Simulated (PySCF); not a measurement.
## HCl: geometry relaxation

- system: HCl
- method: RKS PBE0-D4/def2-TZVP, density fitting (PySCF 2.14.0)

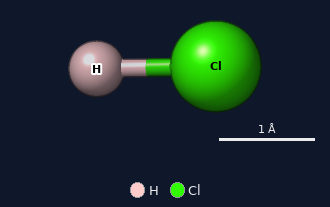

*The input geometry (ball-and-stick view, seen at a tilt).*

Bond lengths as drawn: Cl–H 1.28 Å.

**Key numbers**

| quantity | value |
| --- | --- |
| outcome | converged |
| total energy | −12535.3216 eV |
| largest force (length of the vector) at the end | 0.001 eV/Å |
| hardware | 4 threads of Arm Neoverse V1, 23 GiB of memory available, shared host |
| wall time | 1.9 s (CPU time 4 s) |
| peak memory | 0.35 GiB |

**The input**
```python
import json, numpy as np
from pyscf import gto, scf, dft, mp, cc
EV, BOHR = 27.211386245988, 0.529177210903
mol = gto.M(atom="""
H -0.771155 -1.178710 -1.212006
Cl -1.070494 -1.642545 -0.054330
""", basis="def2-tzvp", charge=0, spin=0, max_memory=7225, verbose=0)
def mean_field(mol, dm=None):
    mf = dft.RKS(mol, xc="pbe0").density_fit()
    mf.conv_tol = 1e-9; mf.grids.level = 4
    mf.kernel(dm0=dm)
    if not mf.converged: mf = mf.newton().run(mf.mo_coeff, mf.mo_occ)
    assert mf.converged
    return mf
def d4(mol):
    from pyscf.dispersion.dftd4 import DFTD4Dispersion
    real = gto.M(atom=[(mol.atom_pure_symbol(i), mol.atom_coord(i)) for i in range(2)], unit='B', charge=mol.charge, spin=None, basis='def2-svp', verbose=0)
    r = DFTD4Dispersion(real, xc="pbe0", atm=True).get_dispersion(grad=True); return r["energy"], r["gradient"]
def energy_and_gradient(mol, dm=None):
    mf = mean_field(mol, dm); e, g = d4(mol)
    return mf, (mf.e_tot + e) * EV, (mf.nuc_grad_method().kernel()[:2] + g) * EV / BOHR
out = {}
# rational-function steps on a BFGS-updated Hessian; the first Hessian (eV/A^2) comes from GFN2-xTB
H = np.load("h0.npy"); x = mol.atom_coords(unit="A").ravel(); dm = old = None; trust = 0.2; steps = []
for it in range(90):
    mol.set_geom_(x.reshape(-1, 3), unit="A"); mf, e, g = energy_and_gradient(mol, dm); g = g.ravel(); dm = mf.make_rdm1()
    print(f"relax step {it + 1}: E = {e:.6f} eV, largest force component {abs(g).max():.4f} eV/A", flush=True); steps.append([e, x.reshape(-1, 3).tolist(), (-g).reshape(-1, 3).tolist()])
    if abs(g).max() < 0.008: out['converged'] = True; break
    if old is not None:
        s, z = x - old[0], g - old[1]
        if s @ z > 1e-8: H = H + np.outer(z, z) / (s @ z) - np.outer(H @ s, H @ s) / (s @ H @ s)
        trust = max(0.03, trust / 2) if e > old[2] + 1e-4 else min(0.35, trust * 1.3)
    w, V = np.linalg.eigh(H); w = np.maximum(abs(w), 0.08); f = V.T @ g; M = np.diag(np.append(w, 0.0)); M[-1, :-1] = M[:-1, -1] = f
    dx = V @ (-f / (w - np.linalg.eigvalsh(M)[0])); big = np.linalg.norm(dx.reshape(-1, 3), axis=1).max(); dx *= min(1, trust / big)
    old = (x, g, e); x = x + dx
out.update(energy=e, forces=steps[-1][2], positions=steps[-1][1], steps=steps)
out['s2'] = mf.spin_square()[0]; out['nelec'] = mol.nelec
print(f"Total energy {out['energy']:.6f} eV, <S^2> {out['s2']:.4f}")
json.dump(out, open("out.json", "w"), default=float)
```

Command:
```bash
OMP_NUM_THREADS=4 python run.py
```

**Output**
```
relax step 1: E = -12535.321344 eV, largest force component 0.1068 eV/A
relax step 2: E = -12535.321517 eV, largest force component 0.0495 eV/A
relax step 3: E = -12535.321564 eV, largest force component 0.0005 eV/A
```

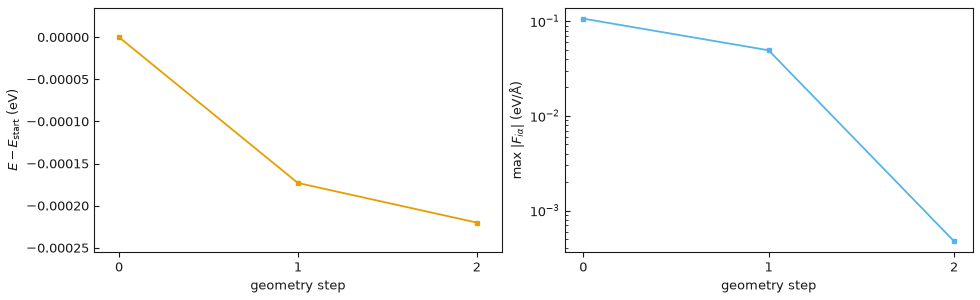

*Progress of the relaxation, step by step (the first geometry is step 0 here and step 1 in the log).*

After 2 geometry steps the energy has fallen by next to nothing (0.0 eV). The largest force component goes from 0.11 to 0.00047 eV/Å. The atoms keep their places after the best rigid fit (all moves are under 0.005 Å).

```
Total energy -12535.321564 eV, <S^2> 0.0000
```

**Trajectory as extended XYZ (Å, eV, eV/Å), 3 frames, from step=1 to step=3**
```
2
Properties=species:S:1:pos:R:3:forces:R:3 step=1 energy=-12535.32134
H    -0.7712   -1.1787   -1.2120   -0.0276  -0.0428   0.1068
Cl   -1.0705   -1.6425   -0.0543    0.0276   0.0428  -0.1068
2
Properties=species:S:1:pos:R:3:forces:R:3 step=2 energy=-12535.32152
H    -0.7716   -1.1795   -1.2096    0.0128   0.0198  -0.0495
Cl   -1.0698   -1.6416   -0.0569   -0.0128  -0.0198   0.0494
2
Properties=species:S:1:pos:R:3:forces:R:3 step=3 energy=-12535.32156
H    -0.7713   -1.1792   -1.2105   -0.0001  -0.0002   0.0005
Cl   -1.0698   -1.6419   -0.0562    0.0001   0.0002  -0.0005
```
